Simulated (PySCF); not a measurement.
C₃H₇ClSi₂: NMR shielding calculation

- system: C₃H₇ClSi₂
- method: GIAO PBE0/pcSseg-1 NMR shielding, non-relativistic, gas phase (PySCF 2.14.0)

The geometry comes from this level: GFN2-xTB. Figures and captions count atoms from 1; the log counts them from 0 in places.

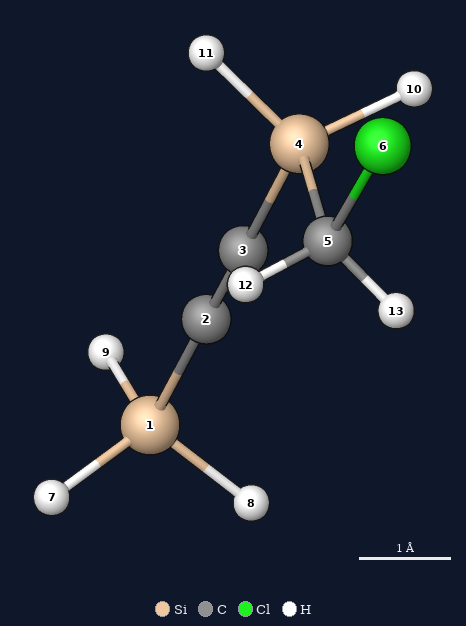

The input geometry (ball-and-stick view, seen at an oblique angle; atoms are numbered from 1 in the order of the input).

Input
```
{"job": {"kind": "nmr", "xc": "PBE0", "basis": "pcSseg-1"}, "charge": 0, "multiplicity": 1}
Si    -3.234689    -0.091479    -0.807471
C     -1.497139    -0.070824    -0.167128
C     -0.358558    -0.055529     0.246895
Si     1.372477    -0.037255     0.899154
C      2.497441     0.151414    -0.639237
Cl     4.206914     0.182322    -0.117137
H     -3.305809    -1.063179    -1.901379
H     -3.556020     1.254327    -1.288343
H     -4.114775    -0.480070     0.296851
H      1.578830     1.115893     1.777940
H      1.686559    -1.307750     1.556141
H      2.398654    -0.675955    -1.338570
H      2.321725     1.078570    -1.179973
```

The first line tells a small driver script what to run in PySCF; the rest is the geometry in Å.

Command:
```bash
OMP_NUM_THREADS=1 python <driver script> task.json out
```

The program's output
```
coarse grid: 12472 points
cycle   1  E = -1156.9886763451  dE =  2.974e-01  |g| = 3.758e-01  |ddm| = 3.345e+00
cycle   2  E = -1156.9883414352  dE =  3.349e-04  |g| = 3.707e-01  |ddm| = 9.032e-01
cycle   3  E = -1157.0257029997  dE = -3.736e-02  |g| = 4.773e-02  |ddm| = 4.653e-01
cycle   4  E = -1157.0261082540  dE = -4.053e-04  |g| = 3.259e-02  |ddm| = 7.660e-02
cycle   5  E = -1157.0263253414  dE = -2.171e-04  |g| = 1.453e-02  |ddm| = 2.961e-02
cycle   6  E = -1157.0263791371  dE = -5.380e-05  |g| = 2.485e-03  |ddm| = 1.228e-02
cycle   7  E = -1157.0263804489  dE = -1.312e-06  |g| = 9.513e-04  |ddm| = 2.583e-03
final grid: 106832 points
cycle   8  E = -1157.0615358820  dE = -1.832e-05  |g| = 6.062e-03  |ddm| = 2.738e-02
cycle   9  E = -1157.0615307338  dE =  5.148e-06  |g| = 7.294e-03  |ddm| = 1.187e-02
cycle  10  E = -1157.0615446680  dE = -1.393e-05  |g| = 9.188e-04  |ddm| = 6.571e-03
cycle  11  E = -1157.0615448201  dE = -1.520e-07  |g| = 3.235e-04  |ddm| = 9.929e-04
cycle  12  E = -1157.0615448426  dE = -2.256e-08  |g| = 1.362e-04  |ddm| = 3.082e-04
cycle  13  E = -1157.0615448472  dE = -4.634e-09  |g| = 2.577e-05  |ddm| = 1.201e-04
cycle  14  E = -1157.0615448474  dE = -1.728e-10  |g| = 5.771e-06  |ddm| = 3.104e-05
```

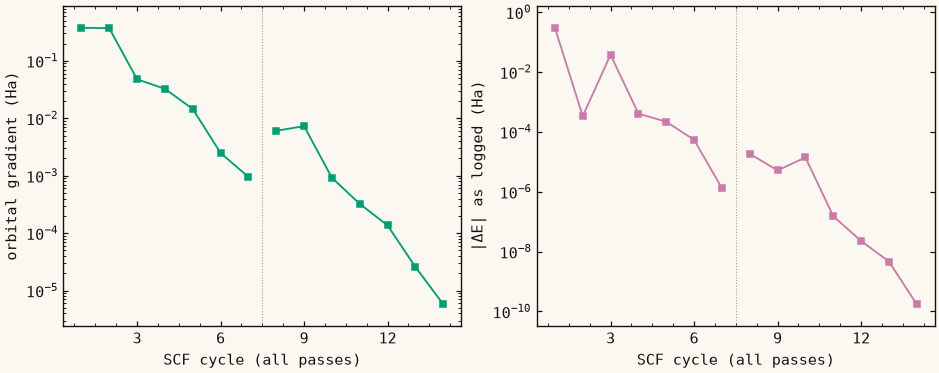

Convergence of the self-consistent field: orbital gradient and size of the energy change against the SCF cycle. The dotted line marks the change from a coarse to the final integration grid. The first 7 cycles use a coarse grid, the final grid takes over at cycle 8, and the field converges after 14 cycles in all.

```
converged SCF energy = -1157.0615448474

GIAO shielding tensors (ppm)
atom      isotropic    diamagn.    paramagn.     s11        s22        s33       span
  0 Si     448.179     881.882    -433.703    442.270    442.776    459.492     17.222
  1 C       71.803     264.487    -192.684    -22.983    -21.387    259.779    282.763
  2 C       71.296     264.623    -193.327    -28.095    -23.620    265.602    293.697
  3 Si     418.295     881.328    -463.033    388.396    418.300    448.190     59.794
  4 C      155.759     251.479     -95.720    132.590    140.066    194.622     62.032
  5 Cl     931.270    1143.178    -211.908    826.258    861.321   1106.230    279.971
  6 H       27.503      29.002      -1.499     23.985     26.117     32.407      8.422
  7 H       27.499      28.916      -1.417     23.996     26.063     32.436      8.440
  8 H       27.487      28.438      -0.951     23.979     25.932     32.549      8.570
  9 H       27.302      28.630      -1.327     23.632     26.458     31.817      8.184
 10 H       27.300      28.619      -1.320     23.631     26.459     31.809      8.178
 11 H       28.561      30.360      -1.799     22.484     28.226     34.971     12.487
 12 H       28.558      30.406      -1.848     22.467     28.228     34.980     12.513
```

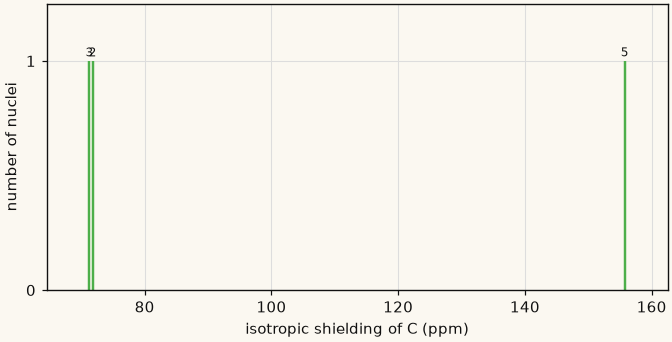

Isotropic shieldings of the carbon nuclei in this fixed geometry, labelled by atom number; shielding grows to the right, so chemical shift grows to the left. The least shielded is C3 (71.3 ppm), the most shielded C5 (155.8 ppm).

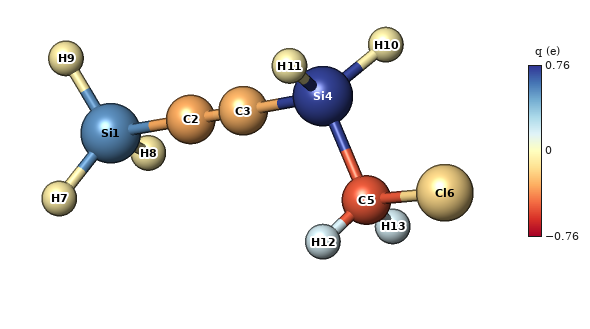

Mulliken charges, as the colour of each atom (ball-and-stick view, seen at a tilt; atoms are numbered from 1 in the order of the input; Mulliken charges depend strongly on the basis). By element: Si +0.53 to +0.72, C −0.50 to −0.28, Cl −0.17 and H −0.08 to +0.18 e.

Results in brief

- outcome: converged
- total energy: −1157.061545 hartree
- HOMO: −8.01 eV
- LUMO: −0.85 eV
- dipole moment: 2.25 D
- isotropic shielding, Si: 418.3 to 448.2 ppm
- isotropic shielding, C: 71.3 to 155.8 ppm
- isotropic shielding, Cl: 931.3 ppm
- isotropic shielding, H: 27.3 to 28.6 ppm
- hardware: 1 CPU thread, shared host
- wall time: 16 s
- peak memory: 0.72 GiB

Hardware: one thread of Arm Neoverse V1. The machine was shared with other jobs.
